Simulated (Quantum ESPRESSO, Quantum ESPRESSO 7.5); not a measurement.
**1T-SiS2, 1 layer: k-mesh convergence**

Aim: how far one choice must go before the vacuum level and the energy of 1T-SiS2, 1 layer stand still, and what it costs.

Main program and level: Quantum ESPRESSO 7.5; plane-wave DFT, PBE, GBRV ultrasoft pseudopotentials.

## (1) Starting point

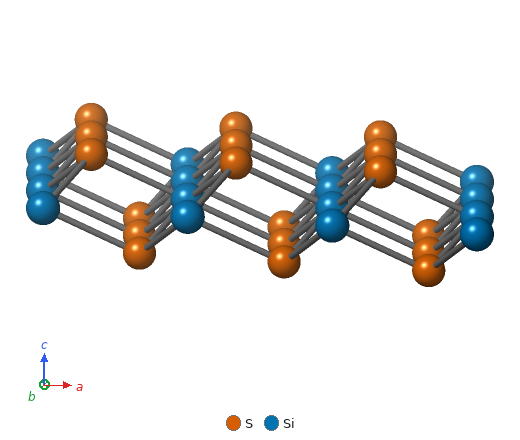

The cell as given, nearly edge on (sulfur orange, silicon blue). 3×3×1 cells are drawn. Some periodic images of atoms are drawn too.

The cell holds 3 atoms: 2 S and 1 Si. Cell: a = 3.300 Å, b = 3.300 Å, c = 18.789 Å, α = 90.0°, β = 90.0°, γ = 120.0°. It derives from SiS2. Vacuum lies along c.

This sheet is a model structure: its symmetry is held, and its stability is not tested here.

## (2) Ground state: 22×22×1 points

The first run is the reference of the series.

c0.in

```
&control
  prefix = 'c0'
  outdir = './out'
  pseudo_dir = './pseudo'
  calculation = 'scf'
  tprnfor = .true.
/
&system
  ibrav = 0
  nat = 3
  ntyp = 2
  ecutwfc = 40
  ecutrho = 200
  occupations = 'smearing'
  smearing = 'fd'
  degauss = 0.004
  assume_isolated = 'esm'
  esm_bc = 'bc1'
/
&electrons
  conv_thr = 1e-07
  mixing_beta = 0.4
  electron_maxstep = 120
  mixing_mode = 'local-TF'
/
ATOMIC_SPECIES
  S   32.0600  s_pbe_v1.4.uspp.F.UPF
  Si  28.0850  si_pbe_v1.uspp.F.UPF
CELL_PARAMETERS angstrom
  3.30000000000000 0.00000000000000 0.00000000000000
  -1.65000000000000 2.85788383248865 0.00000000000000
  0.00000000000000 0.00000000000000 18.78885438199983
ATOMIC_POSITIONS crystal
  S   0.666666666667 0.333333333333 -0.047604136624
  Si  0.000000000000 0.000000000000 0.000000000000
  S   0.333333333333 0.666666666667 0.047604136624
K_POINTS automatic
  22 22 1 0 0 0
```

Started as:

```
OMP_NUM_THREADS=1 mpirun -n 4 pw.x -nk 4 -in c0.in > c0.out
```

Log:

```text
Program PWSCF v.7.5 starts
[citation notice left out]

     Parallel version (MPI & OpenMP), running on       4 processor cores
     Number of MPI processes:                 4
     Threads/MPI process:                     1

     MPI processes distributed on     1 nodes
[...]
Current dimensions of program PWSCF are:
     Max number of different atomic species (ntypx) = 10
     Max number of k-points (npk) =  40000
     Max angular momentum in pseudopotentials (lmaxx) =  4
     Message from routine setup:
     using ibrav=0 with symmetry is DISCOURAGED, use correct ibrav instead

     K-points division:     npool     =       4
     Subspace diagonalization in iterative solution of the eigenvalue problem:
     a serial algorithm will be used

     G-vector sticks info
     --------------------
     sticks:   dense  smooth     PW     G-vecs:    dense   smooth      PW
     Sum         535     433    121                56961    41051    6763

     Using Slab Decomposition

     bravais-lattice index     =            0
     lattice parameter (alat)  =       6.2361  a.u.
     unit-cell volume          =    1195.7914 (a.u.)^3
     number of atoms/cell      =            3
     number of atomic types    =            2
     number of electrons       =        16.00
     number of Kohn-Sham states=           12
     kinetic-energy cutoff     =      40.0000  Ry
     charge density cutoff     =     200.0000  Ry
     scf convergence threshold =      1.0E-07
     mixing beta               =       0.4000
     number of iterations used =            8  local-TF  mixing
     Exchange-correlation= SLA  PW   PBE  PBE
                           (   1   4   3   4   0   0   0)

     Effective Screening Medium Method
     =================================
     Boundary Conditions: Vacuum-Slab-Vacuum
     total charge in unit cell        =   0.0000
     grid points for fit at edges     =        4

     celldm(1)=   6.236096  celldm(2)=   0.000000  celldm(3)=   0.000000
     celldm(4)=   0.000000  celldm(5)=   0.000000  celldm(6)=   0.000000

     crystal axes: (cart. coord. in units of alat)
               a(1) = (   1.000000   0.000000   0.000000 )
               a(2) = (  -0.500000   0.866025   0.000000 )
               a(3) = (   0.000000   0.000000   5.693592 )

     reciprocal axes: (cart. coord. in units 2 pi/alat)
               b(1) = (  1.000000  0.577350 -0.000000 )
               b(2) = (  0.000000  1.154701  0.000000 )
               b(3) = (  0.000000 -0.000000  0.175636 )

     PseudoPot. # 1 for S  read from file:
     ./pseudo/s_pbe_v1.4.uspp.F.UPF
     Pseudo is Ultrasoft + core correction, Zval =  6.0
     Generated by new atomic code, or converted to UPF format
     Using radial grid of  907 points,  6 beta functions with:
                l(1) =   0
                l(2) =   0
                l(3) =   1
                l(4) =   1
                l(5) =   2
                l(6) =   2
     Q(r) pseudized with  8 coefficients,  rinner =    1.300   1.300   1.300
                                                       1.300   1.300

     PseudoPot. # 2 for Si read from file:
     ./pseudo/si_pbe_v1.uspp.F.UPF
     Pseudo is Ultrasoft + core correction, Zval =  4.0
     Generated by new atomic code, or converted to UPF format
     Using radial grid of  899 points,  6 beta functions with:
                l(1) =   0
                l(2) =   0
                l(3) =   1
                l(4) =   1
                l(5) =   2
                l(6) =   2
     Q(r) pseudized with  8 coefficients,  rinner =    0.900   0.900   0.900
                                                       0.900   0.900

     atomic species   valence    mass     pseudopotential
     S                 6.00    32.06000     S ( 1.00)
     Si                4.00    28.08500     Si( 1.00)

     12 Sym. Ops., with inversion, found

   Cartesian axes

     site n.     atom                  positions (alat units)
         1        S      tau(   1) = (   0.5000000   0.2886751  -0.2710385  )
         2        Si     tau(   2) = (   0.0000000   0.0000000   0.0000000  )
         3        S      tau(   3) = (  -0.0000000   0.5773503   0.2710385  )

     number of k points=    52  Fermi-Dirac smearing, width (Ry)=  0.0040
                       cart. coord. in units 2pi/alat
        k(    1) = (   0.0000000   0.0000000   0.0000000), wk =   0.0041322
        k(    2) = (   0.0000000   0.0524864   0.0000000), wk =   0.0247934
        k(    3) = (   0.0000000   0.1049728   0.0000000), wk =   0.0247934
        k(    4) = (   0.0000000   0.1574592   0.0000000), wk =   0.0247934
        k(    5) = (   0.0000000   0.2099456   0.0000000), wk =   0.0247934
        k(    6) = (   0.0000000   0.2624319   0.0000000), wk =   0.0247934
        k(    7) = (   0.0000000   0.3149183   0.0000000), wk =   0.0247934
        k(    8) = (   0.0000000   0.3674047   0.0000000), wk =   0.0247934
        k(    9) = (   0.0000000   0.4198911   0.0000000), wk =   0.0247934
        k(   10) = (   0.0000000   0.4723775   0.0000000), wk =   0.0247934
[...]
k(   52) = (   0.3181818   0.5511071   0.0000000), wk =   0.0247934

     Dense  grid:    56961 G-vectors     FFT dimensions: (  30,  30, 160)

     Smooth grid:    41051 G-vectors     FFT dimensions: (  25,  25, 144)

     Estimated max dynamical RAM per process >      96.49 MB

     Estimated total dynamical RAM >     344.26 MB

     Initial potential from superposition of free atoms

     starting charge      15.9993, renormalised to      16.0000

     negative rho (up, down):  3.984E-04 0.000E+00
     Starting wfcs are   12 randomized atomic wfcs

     total cpu time spent up to now is        2.0 secs

     per-process dynamical memory:    52.5 Mb

     Self-consistent Calculation

     iteration #  1     ecut=    40.00 Ry     beta= 0.40
     Davidson diagonalization with overlap
     ethr =  1.00E-02,  avg # of iterations = 10.2

     Threshold (ethr) on eigenvalues was too large:
     Diagonalizing with lowered threshold

     Davidson diagonalization with overlap
     ethr =  5.97E-04,  avg # of iterations =  8.0

     negative rho (up, down):  6.156E-05 0.000E+00

     total cpu time spent up to now is        4.4 secs

     total energy              =     -57.71156104 Ry
     estimated scf accuracy    <       0.11696359 Ry

     iteration #  2     ecut=    40.00 Ry     beta= 0.40
[...]
negative rho (up, down):  7.844E-08 0.000E+00

[...]
total energy              =     -57.68437503 Ry
     estimated scf accuracy    <       0.07011402 Ry

     iteration #  3     ecut=    40.00 Ry     beta= 0.40
[...]
c_bands:  1 eigenvalues not converged
[...]
total energy              =     -57.69260253 Ry
     estimated scf accuracy    <       0.00803282 Ry

     iteration #  4     ecut=    40.00 Ry     beta= 0.40
[...]
c_bands:  1 eigenvalues not converged
     c_bands:  1 eigenvalues not converged
     c_bands:  1 eigenvalues not converged
     c_bands:  1 eigenvalues not converged
[...]
total energy              =     -57.70126441 Ry
     estimated scf accuracy    <       0.00213535 Ry

     iteration #  5     ecut=    40.00 Ry     beta= 0.40
[...]
c_bands:  1 eigenvalues not converged
     c_bands:  1 eigenvalues not converged
[...]
total energy              =     -57.70200742 Ry
     estimated scf accuracy    <       0.00174641 Ry

     iteration #  6     ecut=    40.00 Ry     beta= 0.40
[...]
total energy              =     -57.70241988 Ry
     estimated scf accuracy    <       0.00287096 Ry

     iteration #  7     ecut=    40.00 Ry     beta= 0.40
[...]
total energy              =     -57.70413658 Ry
     estimated scf accuracy    <       0.00193963 Ry

     iteration #  8     ecut=    40.00 Ry     beta= 0.40
[...]
negative rho (up, down):  9.821E-04 0.000E+00

[...]
total energy              =     -57.70006121 Ry
     estimated scf accuracy    <       0.00637116 Ry

     iteration #  9     ecut=    40.00 Ry     beta= 0.40
[...]
c_bands:  1 eigenvalues not converged
[...]
negative rho (up, down):  8.733E-04 0.000E+00

[...]
total energy              =     -57.70256663 Ry
     estimated scf accuracy    <       0.00195101 Ry

     iteration # 10     ecut=    40.00 Ry     beta= 0.40
[...]
negative rho (up, down):  7.676E-04 0.000E+00

[...]
total energy              =     -57.70103074 Ry
     estimated scf accuracy    <       0.00184073 Ry

     iteration # 11     ecut=    40.00 Ry     beta= 0.40
[...]
negative rho (up, down):  6.529E-04 0.000E+00

[...]
total energy              =     -57.70142731 Ry
     estimated scf accuracy    <       0.00014613 Ry

     iteration # 12     ecut=    40.00 Ry     beta= 0.40
[...]
c_bands:  1 eigenvalues not converged
     c_bands:  1 eigenvalues not converged
     c_bands:  1 eigenvalues not converged
[...]
negative rho (up, down):  4.466E-04 0.000E+00

[...]
total energy              =     -57.70141626 Ry
     estimated scf accuracy    <       0.00001364 Ry

     iteration # 13     ecut=    40.00 Ry     beta= 0.40
[...]
negative rho (up, down):  3.884E-04 0.000E+00

[...]
total energy              =     -57.70141609 Ry
     estimated scf accuracy    <       0.00001532 Ry

     iteration # 14     ecut=    40.00 Ry     beta= 0.40
[...]
negative rho (up, down):  4.457E-04 0.000E+00

[...]
total energy              =     -57.70139633 Ry
     estimated scf accuracy    <       0.00000859 Ry

[...]
iteration # 18     ecut=    40.00 Ry     beta= 0.40
[...]
negative rho (up, down):  4.381E-04 0.000E+00

[...]
total energy              =     -57.70139390 Ry
     estimated scf accuracy    <       0.00000080 Ry

     iteration # 19     ecut=    40.00 Ry     beta= 0.40
[...]
negative rho (up, down):  4.352E-04 0.000E+00

[...]
total energy              =     -57.70139404 Ry
     estimated scf accuracy    <       0.00000054 Ry

     iteration # 20     ecut=    40.00 Ry     beta= 0.40
[...]
negative rho (up, down):  4.346E-04 0.000E+00

[...]
total energy              =     -57.70139480 Ry
     estimated scf accuracy    <       0.00000071 Ry

     iteration # 21     ecut=    40.00 Ry     beta= 0.40
[...]
negative rho (up, down):  4.401E-04 0.000E+00

[...]
total energy              =     -57.70139380 Ry
     estimated scf accuracy    <       0.00000068 Ry

     iteration # 22     ecut=    40.00 Ry     beta= 0.40
[...]
negative rho (up, down):  4.409E-04 0.000E+00

[...]
total energy              =     -57.70139360 Ry
     estimated scf accuracy    <       0.00000049 Ry

     iteration # 23     ecut=    40.00 Ry     beta= 0.40
[...]
negative rho (up, down):  4.418E-04 0.000E+00

[...]
total energy              =     -57.70139348 Ry
     estimated scf accuracy    <       0.00000046 Ry

     iteration # 24     ecut=    40.00 Ry     beta= 0.40
[...]
negative rho (up, down):  4.448E-04 0.000E+00

[...]
total energy              =     -57.70139339 Ry
     estimated scf accuracy    <       0.00000036 Ry

     iteration # 25     ecut=    40.00 Ry     beta= 0.40
[...]
negative rho (up, down):  4.418E-04 0.000E+00

[...]
End of self-consistent calculation

          k = 0.0000 0.0000 0.0000 (  5159 PWs)   bands (ev):

   -24.0599 -18.4364 -10.4839  -9.2699  -9.2699  -8.6029  -8.6029  -6.2253
    -2.7890  -2.6389  -1.0093  -1.0093

          k = 0.0000 0.0525 0.0000 (  5137 PWs)   bands (ev):

   -24.0273 -18.4211 -10.4738  -9.6944  -9.5277  -8.5242  -8.3507  -6.0945
    -2.7055  -2.4683  -1.1757  -1.0423

          k = 0.0000 0.1050 0.0000 (  5123 PWs)   bands (ev):

   -23.9298 -18.3776 -10.5778 -10.3656  -9.9543  -8.6104  -7.9476  -5.8300
    -2.4497  -2.1586  -1.3627  -1.0870

          k = 0.0000 0.1575 0.0000 (  5119 PWs)   bands (ev):

   -23.7679 -18.3135 -11.4331 -10.3819 -10.3787  -8.8569  -7.5780  -5.6568
    -2.3698  -2.0251  -1.0411  -0.8649

          k = 0.0000 0.2099 0.0000 (  5097 PWs)   bands (ev):

   -23.5429 -18.2437 -12.3286 -10.7796 -10.3994  -9.1113  -7.2899  -5.6914
    -2.7410  -1.5270  -0.8357  -0.4257

          k = 0.0000 0.2624 0.0000 (  5101 PWs)   bands (ev):

   -23.2566 -18.1948 -13.1568 -11.1358 -10.5599  -9.2303  -7.0998  -5.9267
    -3.0416  -1.1098  -0.4417  -0.1422

[...]
the Fermi energy is    -4.7697 ev

!    total energy              =     -57.70139361 Ry
     estimated scf accuracy    <          9.9E-09 Ry
     smearing contrib. (-TS)   =      -0.00000000 Ry
     internal energy E=F+TS    =     -57.70139360 Ry

     The total energy is F=E-TS. E is the sum of the following terms:
     one-electron contribution =     208.70378665 Ry
     hartree contribution      =    -103.48499109 Ry
     xc contribution           =     -21.89125212 Ry
     ewald contribution        =    -141.02893704 Ry

     convergence has been achieved in  25 iterations

     negative rho (up, down):  4.418E-04 0.000E+00

     Forces acting on atoms (cartesian axes, Ry/au):

     atom    1 type  1   force =    -0.00000000   -0.00000000   -0.25014023
     atom    2 type  2   force =     0.00000000    0.00000000    0.00000000
     atom    3 type  1   force =     0.00000000   -0.00000000    0.25014023

     Total force =     0.353752     Total SCF correction =     0.000241

[...]
=------------------------------------------------------------------------------=
   JOB DONE.
=------------------------------------------------------------------------------=
```

Run time: 29 s. Hardware: 4 MPI ranks of Intel Xeon 6975P-C (Granite Rapids), shared host; peak memory 0.41 GiB; 1.9 min of CPU time.

Read from the output:

```
free energy                                                    : -785.0675 eV
Fermi energy                                                   : -4.770 eV
valence top, on the run's zero                                 : -5.618 eV
conduction bottom, on the run's zero                           : -3.968 eV
gap by band count                                              : 1.650 eV
vacuum line at the lower end of the cell, over the valence top : 5.618 eV
vacuum line at the upper end of the cell, over the valence top : 5.618 eV
```

Electrostatic potential energy of an electron; zero at the highest filled level of the SCF mesh. Table of potential energy, planar mean by z:

| z (Å) | potential energy, planar mean (eV) |
| --- | --- |
| -9 | 5.62 |
| -8 | 5.62 |
| -7 | 5.62 |
| -6 | 5.62 |
| -5 | 5.62 |
| -4 | 5.61 |
| -3 | 5.53 |
| -2 | 3.91 |
| -1 | -13.8 |
| 0 | -14.1 |
| 1 | -13.8 |
| 2 | 3.91 |
| 3 | 5.53 |
| 4 | 5.61 |
| 5 | 5.62 |
| 6 | 5.62 |
| 7 | 5.62 |
| 8 | 5.62 |
| 9 | 5.62 |

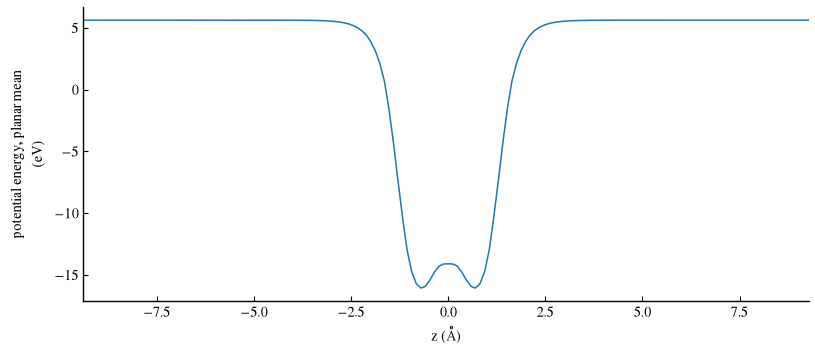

Potential energy, planar mean, plotted against z.

The program's own clock; routines nest. Time by routine:

| routine | wall time (s) | calls |
| --- | --- | --- |
| PWSCF | 28.48 | 1 |
| electrons | 26.24 | 1 |
| c_bands | 16.97 | 26 |
| cegterg | 11.63 | 338 |
| h_psi | 8.83 | 1991 |
| vloc_psi | 6.9 | 1991 |
| fftw | 6.47 | 29816 |
| sum_band | 3.87 | 26 |
| mix_rho | 2.85 | 26 |
| init_run | 1.94 | 1 |
| newd | 1.76 | 26 |
| ffts | 1.34 | 2556 |
| calbec | 1.26 | 2381 |
| h_psi:calbec | 0.98 | 1991 |

The vacuum levels are read from the outermost 0.7 Å of the cell on either side.

The run needed 25 iterations to bring the estimated error under 1e-07 Ry; the largest force on any atom, held or free, is 6.43 eV/Å, so this geometry is far from relaxed and its levels are not those of the real material.

Inside the slab this potential holds the local part of the pseudopotentials, which can be repulsive at the nuclei; only its value in the vacuum has a meaning of its own.

## (3) Self-consistent run: 16×16×1 points

c1.in, as its differences from the input of step 2:

```diff
@@ -1,3 +1,3 @@
 &control
-  prefix = 'c0'
+  prefix = 'c1'
   outdir = './out'
@@ -37,2 +37,2 @@
 K_POINTS automatic
-  22 22 1 0 0 0
+  16 16 1 0 0 0
```

Started as:

```
OMP_NUM_THREADS=1 mpirun -n 4 pw.x -nk 4 -in c1.in > c1.out
```

Log:

```text
[banner, memory and clock lines left out]
Program PWSCF v.7.5 starts
[...]
Message from routine setup:
[...]
number of electrons       =        16.00
     number of Kohn-Sham states=           12
     kinetic-energy cutoff     =      40.0000  Ry
     charge density cutoff     =     200.0000  Ry
[...]
number of k points=    30  Fermi-Dirac smearing, width (Ry)=  0.0040
[...]
Dense  grid:    56961 G-vectors     FFT dimensions: (  30,  30, 160)
[...]
negative rho (up, down):  3.984E-04 0.000E+00
     Starting wfcs are   12 randomized atomic wfcs
[...]
negative rho (up, down):  5.856E-05 0.000E+00
[...]
estimated scf accuracy    <       0.11958461 Ry
[...]
negative rho (up, down):  6.788E-08 0.000E+00
[...]
estimated scf accuracy    <       0.07170582 Ry
[...]
estimated scf accuracy    <       0.00814194 Ry
[...]
estimated scf accuracy    <       0.00206033 Ry
[...]
estimated scf accuracy    <       0.00174936 Ry
[...]
estimated scf accuracy    <       0.00295688 Ry
[...]
estimated scf accuracy    <       0.00189890 Ry
[...]
negative rho (up, down):  1.316E-03 0.000E+00
[...]
estimated scf accuracy    <       0.00599054 Ry
[...]
negative rho (up, down):  7.236E-04 0.000E+00
[...]
estimated scf accuracy    <       0.00146772 Ry
[...]
negative rho (up, down):  8.275E-04 0.000E+00
[...]
estimated scf accuracy    <       0.00127134 Ry
[...]
negative rho (up, down):  7.511E-04 0.000E+00
[...]
estimated scf accuracy    <       0.00014035 Ry
[...]
negative rho (up, down):  4.403E-04 0.000E+00
[...]
estimated scf accuracy    <       0.00001278 Ry
[...]
negative rho (up, down):  4.354E-04 0.000E+00
[...]
estimated scf accuracy    <       0.00001143 Ry
[...]
negative rho (up, down):  4.260E-04 0.000E+00
[...]
estimated scf accuracy    <       0.00000554 Ry
[...]
negative rho (up, down):  4.390E-04 0.000E+00
[...]
estimated scf accuracy    <       0.00000128 Ry
[...]
negative rho (up, down):  4.390E-04 0.000E+00
[...]
estimated scf accuracy    <       0.00000039 Ry
[...]
negative rho (up, down):  4.409E-04 0.000E+00
[...]
estimated scf accuracy    <       0.00000020 Ry
[...]
negative rho (up, down):  4.417E-04 0.000E+00
[...]
the Fermi energy is    -4.7679 ev
!    total energy              =     -57.70139359 Ry
     estimated scf accuracy    <       0.00000003 Ry
     smearing contrib. (-TS)   =      -0.00000000 Ry
     internal energy E=F+TS    =     -57.70139359 Ry
[...]
one-electron contribution =     208.70299407 Ry
     hartree contribution      =    -103.48415823 Ry
     xc contribution           =     -21.89129239 Ry
     ewald contribution        =    -141.02893704 Ry
     convergence has been achieved in  18 iterations
     negative rho (up, down):  4.417E-04 0.000E+00
[...]
Total force =     0.353391     Total SCF correction =     0.000198
[...]
```

Run time: 17 s. Hardware: 4 MPI ranks; peak memory 0.38 GiB.

Numbers from this step:

| Property | Result |
| --- | --- |
| Fermi energy | -4.768 eV |
| valence top, on the run's zero | -5.626 eV |
| conduction bottom, on the run's zero | -3.966 eV |
| gap by band count | 1.660 eV |
| vacuum line at the lower end of the cell, over the valence top | 5.626 eV |
| vacuum line at the upper end of the cell, over the valence top | 5.626 eV |

The program's own clock; routines nest. Time by routine:

| routine | wall time (s) | calls |
| --- | --- | --- |
| PWSCF | 16.73 | 1 |
| electrons | 14.58 | 1 |
| c_bands | 8.58 | 19 |
| cegterg | 6.1 | 152 |
| h_psi | 4.74 | 1124 |
| vloc_psi | 3.71 | 1124 |
| fftw | 3.47 | 14850 |
| sum_band | 2.3 | 19 |
| init_run | 1.88 | 1 |
| mix_rho | 1.81 | 19 |
| newd | 1.34 | 19 |
| ffts | 1.05 | 1679 |
| hinit0 | 0.84 | 1 |
| fft | 0.7 | 257 |

Counted from each run's own zero (the valence top), the vacuum level differs from the first run's by +9 meV.

[end of part 1 of 2]

[Logs are printed without paths, hosts, clocks, repeated set-up lines and the standing remarks that a program may print on its own settings, such as how far it seeks lower states.]

[Hosts, paths, dates, database ids (printed as entryN), source tags and the programs' standing remarks are cut or masked in the printed files.]

[Maps of the electrostatic potential energy from the unnamed code leave out the sawtooth potential of an applied field or a dipole correction, so their vacuum need not be flat; planar profiles and work functions include it.]
